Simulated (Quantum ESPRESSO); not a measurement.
# Strain and the band edges of KMgI3 (invented, perovskite type)

What does a small strain do to the gap and valleys of KMgI3 (invented, perovskite type)? The cell was relaxed beforehand at this level; its volume lies 0.4 % over that of the starting entry.

Calculated with Quantum ESPRESSO 7.5; DFT PBE, scalar-relativistic, plane waves, GBRV ultrasoft pseudopotentials.

## 1. Starting point

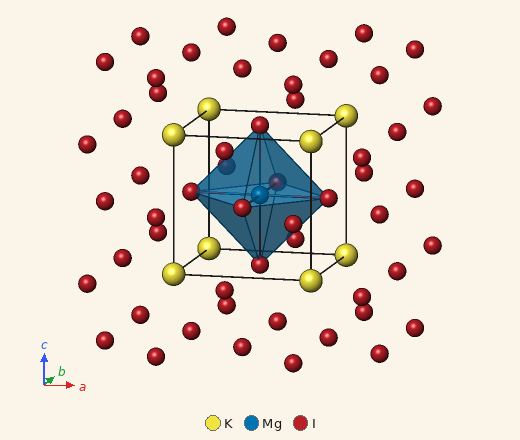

Start, viewed slightly off an axis; potassium yellow, magnesium blue, iodine red. Some periodic images of atoms are drawn too.

## 2. Ground state

The self-consistent density of the unstrained cell, on which its band runs build.

scf.in

```
&CONTROL
  calculation = 'scf'
  prefix      = 'x'
  outdir      = './tmp'
  pseudo_dir  = './pseudo'
  tprnfor     = .true.
  tstress     = .true.
/
&SYSTEM
  ibrav       = 0
  nat         = 5
  ntyp        = 3
  ecutwfc     = 45.0
  ecutrho     = 270.0
  occupations = 'fixed'
  nbnd        = 22
/
&ELECTRONS
  conv_thr         = 1.0d-12
  mixing_beta      = 0.7
  electron_maxstep = 100
/
ATOMIC_SPECIES
 K      39.0983  K.upf
 Mg     24.3050  Mg.upf
 I     126.9045  I.upf
CELL_PARAMETERS angstrom
     5.848614860    0.000000000    0.000000000
     0.000000000    5.848614860    0.000000000
     0.000000000    0.000000000    5.848614860
ATOMIC_POSITIONS crystal
 K      0.000000000   0.000000000   0.000000000
 Mg     0.500000000   0.500000000   0.500000000
 I      0.500000000   0.500000000   0.000000000
 I      0.500000000   0.000000000   0.500000000
 I      0.000000000   0.500000000   0.500000000
K_POINTS automatic
 4 4 4 0 0 0
```

Launch:

```console
OMP_NUM_THREADS=1 mpirun -n 4 pw.x -nk 4 -in scf.in > scf.out
```

What it wrote:

```text
Program PWSCF v.7.5

     This program is part of the open-source Quantum ESPRESSO suite
     for quantum simulation of materials; please cite
         "P. Giannozzi et al., J. Phys.:Condens. Matter 21 395502 (2009);
         "P. Giannozzi et al., J. Phys.:Condens. Matter 29 465901 (2017);
         "P. Giannozzi et al., J. Chem. Phys. 152 154105 (2020);
     in publications or presentations arising from this work. More details at

     Message from routine setup:
[...]
Total force =     0.000000     Total SCF correction =     0.000000

     Computing stress (Cartesian axis) and pressure

          total   stress  (Ry/bohr**3)                   (kbar)     P=        0.03
[...]
0.00000000   0.00000023   0.00000000            0.00        0.03        0.00
   0.00000000   0.00000000   0.00000023            0.00        0.00        0.03

     Writing all to output data dir ./tmp/x.save/ :
     XML data file, charge density, pseudopotentials, collected wavefunctions

   JOB DONE.
[key lines of the parts left out:]
!    total energy              =    -379.68596860 Ry
convergence has been achieved in  11 iterations
```

Elapsed: 21 s, on 4 MPI ranks of Arm Neoverse V2, shared host; peak memory 0.2 GiB.

This step gave:

| Quantity | Value |
| --- | --- |
| free energy | -5165.8908 eV |
| energy per atom | -1033.1782 eV |
| volume per atom | 40.01 Å³ |
| pressure | 0.003000 GPa |
| gap on the ground-state mesh | 1.187 eV |

At this level the gap is 1.19 eV on the k-mesh of the self-consistent run, which can miss the band edges.

## 3. Curvature at the band edges

Central differences along 13 directions give the curvature at each extremum. Two step lengths are used, which the caption names.

bands.in

```
&CONTROL
  verbosity = 'high'
  calculation = 'bands'
  prefix      = 'x'
  outdir      = './tmp'
  pseudo_dir  = './pseudo'
/
&SYSTEM
  nbnd = 31
  ibrav       = 0
  nat         = 5
  ntyp        = 3
  ecutwfc     = 45.0
  ecutrho     = 270.0
  occupations = 'fixed'
/
&ELECTRONS
  diago_full_acc = .true.
  diago_thr_init = 1.0d-9
  conv_thr         = 1.0d-12
  mixing_beta      = 0.7
  electron_maxstep = 100
/
ATOMIC_SPECIES
 K      39.0983  K.upf
 Mg     24.3050  Mg.upf
 I     126.9045  I.upf
CELL_PARAMETERS angstrom
     5.848614860    0.000000000    0.000000000
     0.000000000    5.848614860    0.000000000
     0.000000000    0.000000000    5.848614860
ATOMIC_POSITIONS crystal
 K      0.000000000   0.000000000   0.000000000
 Mg     0.500000000   0.500000000   0.500000000
 I      0.500000000   0.500000000   0.000000000
 I      0.500000000   0.000000000   0.500000000
 I      0.000000000   0.500000000   0.500000000
K_POINTS crystal
 159
   0.000000000  0.000000000  0.000000000 1
   0.007446688  0.000000000  0.000000000 1
   0.000000000  0.007446688  0.000000000 1
   0.000000000  0.000000000  0.007446688 1
   0.005265603  0.005265603  0.000000000 1
   0.005265603 -0.005265603  0.000000000 1
   0.005265603  0.000000000  0.005265603 1
   0.005265603  0.000000000 -0.005265603 1
      [... 151 more points cut here ...]
```

Launch:

```console
OMP_NUM_THREADS=1 mpirun -n 4 pw.x -nk 4 -in bands.in > bands.out
```

What it wrote:

```text
[banner, memory and clock lines left out]
Program PWSCF v.7.5

     Atomic positions and unit cell read from directory:
     ./tmp/x.save/

     Message from routine setup:
     using ibrav=0 with symmetry is DISCOURAGED, use correct ibrav instead

     G-vector sticks info

     bravais-lattice index     =            0
     lattice parameter (alat)  =      11.0523  a.u.
     unit-cell volume          =    1350.0681 (a.u.)^3
     number of atoms/cell      =            5
     number of atomic types    =            3
     number of electrons       =        40.00
[...]
7.7205   7.7209   7.7209  10.3456  10.3466  10.3466  11.7889

          k = 0.0000 0.0000 0.0074 (  6931 PWs)   bands (ev):

[...]
7.7205   7.7209   7.7209  10.3456  10.3466  10.3466  11.7888

     [... levels at further points cut ...]
          k = 0.0161-0.0161-0.0161 (  6910 PWs)   bands (ev):

[...]
-9.3198  -8.5388  -8.5388  -0.4492  -0.4410  -0.4410   1.7564   1.7564
     1.7621   2.0699   2.0849   2.0849   3.7792   5.9421   7.6484   7.6484
     7.7259   7.7282   7.7282  10.3377  10.3490  10.3490  11.7634

     XML data file, pseudopotentials, collected wavefunctions
```

Wall time 2.7 min (4 MPI ranks); peak memory 0.15 GiB; 11 min of CPU time.

This step gave:

| Quantity | Value |
| --- | --- |
| gap | 1.187 eV |
| least direct gap at the extrema | 1.677 eV |

Principal masses from central differences at 0.008 and 0.03 1/Å; none where several bands meet, where no mass tensor could be fitted or where the gap at the point is too small for a parabola; 0.04 and 0.08 1/Å away from Γ, extrapolated to zero step, since the plane-wave count jumps with k. Band extrema:

```csv
band,point,k1,k2,k3,valleys in the zone,degeneracy,E - E_VBM (eV),direct gap there (eV),m1 (m_e),m2 (m_e),m3 (m_e),DOS mass of one valley (m_e),conductivity mass (m_e),non-parabolicity (1/eV)
conduction,Γ,0,0,0,1,1,1.187,1.677,0.212,0.212,0.212,0.212,0.212,-
valence,R,0.5,0.5,0.5,1,3,0,3.789,-,-,-,-,-,-
valence,Γ,0,0,0,1,3,-0.4905,1.677,-,-,-,-,-,-
```

The refined gap is 1.187 eV, within a few meV of the value on the ground-state mesh. The valence top is threefold here, which spin–orbit coupling would split.

## 4. Ground state of the strained cell: uniform, +1 %

Uniform scaling of the cell gives the volume potentials and the stiffness against it.

The cell differs from the one that the last finished run ended in (a 5.849 → 5.907 Å, b 5.849 → 5.907 Å, c 5.849 → 5.907 Å).

scf.in, as its differences from that of step 2:

```diff
@@ -18,3 +18,3 @@
 &ELECTRONS
-  conv_thr         = 1.0d-12
+  conv_thr         = 1.0d-10
   mixing_beta      = 0.7
@@ -27,5 +27,5 @@
 CELL_PARAMETERS angstrom
-     5.848614860    0.000000000    0.000000000
-     0.000000000    5.848614860    0.000000000
-     0.000000000    0.000000000    5.848614860
+     5.907101009    0.000000000    0.000000000
+     0.000000000    5.907101009    0.000000000
+     0.000000000    0.000000000    5.907101009
 ATOMIC_POSITIONS crystal
```

Launch:

```console
OMP_NUM_THREADS=1 mpirun -n 4 pw.x -nk 4 -in scf.in > scf.out
```

What it wrote:

```text
[banner, memory and clock lines left out]
Program PWSCF v.7.5

     Message from routine setup:
     using ibrav=0 with symmetry is DISCOURAGED, use correct ibrav instead

     G-vector sticks info

     bravais-lattice index     =            0
     lattice parameter (alat)  =      11.1628  a.u.
     unit-cell volume          =    1390.9765 (a.u.)^3
     number of atoms/cell      =            5
     number of atomic types    =            3
     number of electrons       =        40.00
[...]
atom    5 type  3   force =     0.00000000    0.00000000    0.00000000

     Total force =     0.000000     Total SCF correction =     0.000000

     Computing stress (Cartesian axis) and pressure

          total   stress  (Ry/bohr**3)                   (kbar)     P=       -5.31
[...]
0.00000000  -0.00003608   0.00000000            0.00       -5.31        0.00
   0.00000000   0.00000000  -0.00003608            0.00        0.00       -5.31

     XML data file, charge density, pseudopotentials, collected wavefunctions
[key lines of the parts left out:]
!    total energy              =    -379.68535276 Ry
convergence has been achieved in   9 iterations
```

Run time: 19 s. Hardware: 4 MPI ranks; peak memory 0.2 GiB.

The run ends at a pressure of -0.53 GPa.

## 5. Strained cell: uniform, +1 %

The levels at the band extrema in this cell.

bands.in

```
&CONTROL
  verbosity = 'high'
  calculation = 'bands'
  prefix      = 'x'
  outdir      = './tmp'
  pseudo_dir  = './pseudo'
/
&SYSTEM
  nbnd = 29
  ibrav       = 0
  nat         = 5
  ntyp        = 3
  ecutwfc     = 45.0
  ecutrho     = 270.0
  occupations = 'fixed'
/
&ELECTRONS
  diago_full_acc = .true.
  diago_thr_init = 1.0d-9
  conv_thr         = 1.0d-10
  mixing_beta      = 0.7
  electron_maxstep = 100
/
ATOMIC_SPECIES
 K      39.0983  K.upf
 Mg     24.3050  Mg.upf
 I     126.9045  I.upf
CELL_PARAMETERS angstrom
     5.907101009    0.000000000    0.000000000
     0.000000000    5.907101009    0.000000000
     0.000000000    0.000000000    5.907101009
ATOMIC_POSITIONS crystal
 K      0.000000000   0.000000000   0.000000000
 Mg     0.500000000   0.500000000   0.500000000
 I      0.500000000   0.500000000   0.000000000
 I      0.500000000   0.000000000   0.500000000
 I      0.000000000   0.500000000   0.500000000
K_POINTS crystal
 2
   0.000000000  0.000000000  0.000000000 1
   0.500000000  0.500000000  0.500000000 1
```

Launch:

```console
OMP_NUM_THREADS=1 mpirun -n 4 pw.x -nk 4 -in bands.in > bands.out
```

What it wrote:

```text
[banner, memory and clock lines left out]
Program PWSCF v.7.5

     Atomic positions and unit cell read from directory:
     ./tmp/x.save/

     Message from routine setup:
     using ibrav=0 with symmetry is DISCOURAGED, use correct ibrav instead

     Message from routine divide_et_impera:
     suboptimal parallelization: some nodes have no k-points

     G-vector sticks info

     bravais-lattice index     =            0
     lattice parameter (alat)  =      11.1628  a.u.
     unit-cell volume          =    1390.9765 (a.u.)^3
     number of atoms/cell      =            5
[...]
-73.7279 -40.4873 -40.4873 -40.4873 -27.5378 -10.9901 -10.9901 -10.9901
    -9.4707  -8.7478  -8.7478  -0.5836  -0.5836  -0.5836   1.5453   1.5453
     1.5453   1.8448   1.8448   1.8448   3.4526   5.6618   7.4358   7.4358
     7.5253   7.5253   7.5253  10.0778  10.0778

          k = 0.5000 0.5000 0.5000 (  7088 PWs)   bands (ev):

   -73.7279 -40.4873 -40.4873 -40.4873 -27.5377 -10.9923 -10.9923 -10.9923
    -8.9722  -8.9722  -8.9722  -2.2703   0.1491   0.1491   0.1491   1.3613
     1.3613   2.3174   2.3174   2.3174   6.1428   6.6613   6.6613   6.6613
     8.9375   8.9375   8.9375   9.2123   9.8320

     XML data file, pseudopotentials, collected wavefunctions
```

Wall time 4 s (4 MPI ranks); peak memory 0.15 GiB; 16 s of CPU time.

From the highest filled level of the list; bands 1 to 20 are filled. Levels at the listed points:

```csv
k1,k2,k3,band 18 (eV),band 19 (eV),band 20 (eV),band 21 (eV),band 22 (eV),band 23 (eV)
0,0,0,-0.4726,-0.4726,-0.4726,1.135,3.344,5.119
0.5,0.5,0.5,0,0,0,3.825,4.344,4.344
```

## 6. Ground state of the strained cell: uniform, -1 %

The same strain reversed: the difference of the two runs gives the linear term.

The cell differs from the one that the last finished run ended in (a 5.907 → 5.790 Å, b 5.907 → 5.790 Å, c 5.907 → 5.790 Å).

scf.in, as its differences from that of step 4:

```diff
@@ -27,5 +27,5 @@
 CELL_PARAMETERS angstrom
-     5.907101009    0.000000000    0.000000000
-     0.000000000    5.907101009    0.000000000
-     0.000000000    0.000000000    5.907101009
+     5.790128711    0.000000000    0.000000000
+     0.000000000    5.790128711    0.000000000
+     0.000000000    0.000000000    5.790128711
 ATOMIC_POSITIONS crystal
```

Launch:

```console
OMP_NUM_THREADS=1 mpirun -n 4 pw.x -nk 4 -in scf.in > scf.out
```

What it wrote:

```text
[banner, memory and clock lines left out]
Program PWSCF v.7.5

     Message from routine setup:
     using ibrav=0 with symmetry is DISCOURAGED, use correct ibrav instead

     G-vector sticks info

     bravais-lattice index     =            0
     lattice parameter (alat)  =      10.9418  a.u.
     unit-cell volume          =    1309.9697 (a.u.)^3
     number of atoms/cell      =            5
     number of atomic types    =            3
     number of electrons       =        40.00
[...]
atom    5 type  3   force =     0.00000000    0.00000000    0.00000000

     Total force =     0.000000     Total SCF correction =     0.000000

     Computing stress (Cartesian axis) and pressure

          total   stress  (Ry/bohr**3)                   (kbar)     P=        6.20
[...]
0.00000000   0.00004213   0.00000000            0.00        6.20        0.00
   0.00000000   0.00000000   0.00004213            0.00        0.00        6.20

     XML data file, charge density, pseudopotentials, collected wavefunctions
[key lines of the parts left out:]
!    total energy              =    -379.68497938 Ry
convergence has been achieved in   8 iterations
```

The job ended after 17 s (4 MPI ranks; peak memory 0.19 GiB; 67 s of CPU time).

The run ends at a pressure of 0.62 GPa.

## 7. Strained cell: uniform, -1 %

bands.in, as its differences from that of step 5:

```diff
@@ -28,5 +28,5 @@
 CELL_PARAMETERS angstrom
-     5.907101009    0.000000000    0.000000000
-     0.000000000    5.907101009    0.000000000
-     0.000000000    0.000000000    5.907101009
+     5.790128711    0.000000000    0.000000000
+     0.000000000    5.790128711    0.000000000
+     0.000000000    0.000000000    5.790128711
 ATOMIC_POSITIONS crystal
```

Launch:

```console
OMP_NUM_THREADS=1 mpirun -n 4 pw.x -nk 4 -in bands.in > bands.out
```

What it wrote:

```text
[banner, memory and clock lines left out]
Program PWSCF v.7.5

     Atomic positions and unit cell read from directory:
     ./tmp/x.save/

     Message from routine setup:
     using ibrav=0 with symmetry is DISCOURAGED, use correct ibrav instead

     Message from routine divide_et_impera:
     suboptimal parallelization: some nodes have no k-points

     G-vector sticks info

     bravais-lattice index     =            0
     lattice parameter (alat)  =      10.9418  a.u.
     unit-cell volume          =    1309.9697 (a.u.)^3
     number of atoms/cell      =            5
[...]
-73.0876 -39.8497 -39.8497 -39.8497 -26.9732 -10.4300 -10.4300 -10.4300
    -9.1667  -8.3189  -8.3189  -0.3001  -0.3001  -0.3001   1.9848   1.9848
     1.9848   2.3388   2.3388   2.3388   4.0831   6.2199   7.8565   7.8565
     7.9225   7.9225   7.9225  10.6242  10.6242

          k = 0.5000 0.5000 0.5000 (  6704 PWs)   bands (ev):

   -73.0877 -39.8497 -39.8497 -39.8497 -26.9730 -10.4332 -10.4332 -10.4332
    -8.5830  -8.5830  -8.5830  -2.0495   0.4447   0.4447   0.4447   1.8359
     1.8359   2.8480   2.8480   2.8480   6.5958   7.2393   7.2393   7.2393
     9.4715   9.4715   9.4715  10.2244  10.3794

     XML data file, pseudopotentials, collected wavefunctions
```

The job ended after 4 s (4 MPI ranks; peak memory 0.15 GiB).

From the highest filled level of the list; bands 1 to 20 are filled. Levels at the listed points:

```csv
k1,k2,k3,band 18 (eV),band 19 (eV),band 20 (eV),band 21 (eV),band 22 (eV),band 23 (eV)
0,0,0,-0.5092,-0.5092,-0.5092,1.235,3.372,5.008
0.5,0.5,0.5,0,0,0,3.748,4.391,4.391
```

## 8. Ground state of the strained cell: along z, +1 %

A stretch along z lowers the symmetry: it can split degenerate edges and shift valleys on the z axis against those on x and y.

The cell differs from the one that the last finished run ended in (a 5.790 → 5.849 Å, b 5.790 → 5.849 Å, c 5.790 → 5.907 Å).

scf.in, as its differences from that of step 6:

```diff
@@ -27,5 +27,5 @@
 CELL_PARAMETERS angstrom
-     5.790128711    0.000000000    0.000000000
-     0.000000000    5.790128711    0.000000000
-     0.000000000    0.000000000    5.790128711
+     5.848614860    0.000000000    0.000000000
+     0.000000000    5.848614860    0.000000000
+     0.000000000    0.000000000    5.907101009
 ATOMIC_POSITIONS crystal
```

Launch:

```console
OMP_NUM_THREADS=1 mpirun -n 4 pw.x -nk 4 -in scf.in > scf.out
```

What it wrote:

```text
[banner, memory and clock lines left out]
Program PWSCF v.7.5

     Message from routine setup:
     using ibrav=0 with symmetry is DISCOURAGED, use correct ibrav instead

     G-vector sticks info

     bravais-lattice index     =            0
     lattice parameter (alat)  =      11.0523  a.u.
     unit-cell volume          =    1363.5688 (a.u.)^3
     number of atoms/cell      =            5
     number of atomic types    =            3
     number of electrons       =        40.00
[...]
atom    5 type  3   force =     0.00000000    0.00000000    0.00000000

     Total force =     0.000000     Total SCF correction =     0.000000

     Computing stress (Cartesian axis) and pressure

          total   stress  (Ry/bohr**3)                   (kbar)     P=       -1.80
[...]
0.00000000  -0.00000771   0.00000000            0.00       -1.13        0.00
   0.00000000   0.00000000  -0.00002134            0.00        0.00       -3.14

     XML data file, charge density, pseudopotentials, collected wavefunctions
[key lines of the parts left out:]
!    total energy              =    -379.68586696 Ry
convergence has been achieved in   9 iterations
```

Wall time 25 s (4 MPI ranks); peak memory 0.2 GiB; 1.7 min of CPU time.

The run ends at a pressure of -0.18 GPa.

## 9. Strained cell: along z, +1 %

bands.in, as its differences from that of step 7:

```diff
@@ -28,5 +28,5 @@
 CELL_PARAMETERS angstrom
-     5.790128711    0.000000000    0.000000000
-     0.000000000    5.790128711    0.000000000
-     0.000000000    0.000000000    5.790128711
+     5.848614860    0.000000000    0.000000000
+     0.000000000    5.848614860    0.000000000
+     0.000000000    0.000000000    5.907101009
 ATOMIC_POSITIONS crystal
```

Launch:

```console
OMP_NUM_THREADS=1 mpirun -n 4 pw.x -nk 4 -in bands.in > bands.out
```

What it wrote:

```text
[banner, memory and clock lines left out]
Program PWSCF v.7.5

     Atomic positions and unit cell read from directory:
     ./tmp/x.save/

     Message from routine setup:
     using ibrav=0 with symmetry is DISCOURAGED, use correct ibrav instead

     Message from routine divide_et_impera:
     suboptimal parallelization: some nodes have no k-points

     G-vector sticks info

     bravais-lattice index     =            0
     lattice parameter (alat)  =      11.0523  a.u.
     unit-cell volume          =    1363.5688 (a.u.)^3
     number of atoms/cell      =            5
[...]
-73.5178 -40.2788 -40.2778 -40.2778 -27.3530 -10.8072 -10.8065 -10.8065
    -9.3722  -8.6137  -8.6038  -0.4988  -0.4988  -0.4788   1.6826   1.6904
     1.6904   2.0007   2.0007   2.0133   3.6596   5.8404   7.5619   7.5840
     7.6455   7.6455   7.6739  10.2209  10.2743

          k = 0.5000 0.5000 0.4950 (  6920 PWs)   bands (ev):

   -73.5178 -40.2787 -40.2778 -40.2778 -27.3528 -10.8094 -10.8090 -10.8090
    -8.8574  -8.8574  -8.8229  -2.1997   0.2241   0.2553   0.2553   1.5150
     1.5150   2.4801   2.4801   2.5062   6.2908   6.7919   6.8779   6.8779
     9.1036   9.1036   9.1258   9.5448   9.9852

     XML data file, pseudopotentials, collected wavefunctions
```

It took 4.6 s on 4 MPI ranks; peak memory 0.15 GiB; 18 s of CPU time.

From the highest filled level of the list; bands 1 to 20 are filled. Levels at the listed points:

```csv
k1,k2,k3,band 18 (eV),band 19 (eV),band 20 (eV),band 21 (eV),band 22 (eV),band 23 (eV)
0,0,0,-0.5055,-0.5055,-0.4929,1.153,3.334,5.056
0.5,0.5,0.5,-0.0262,-0.0262,0,3.785,4.286,4.372
```

(Continued in part 2 of 2.)

[Launcher and loader lines and one remark on files are left out of these logs.]

[Logs are printed without paths, hosts, clocks, repeated set-up lines and the standing remarks that a program may print on its own settings, such as how far it seeks lower states.]

[Hosts, paths, dates, database ids (printed as entryN), source tags and the programs' standing remarks are cut or masked in the printed files.]
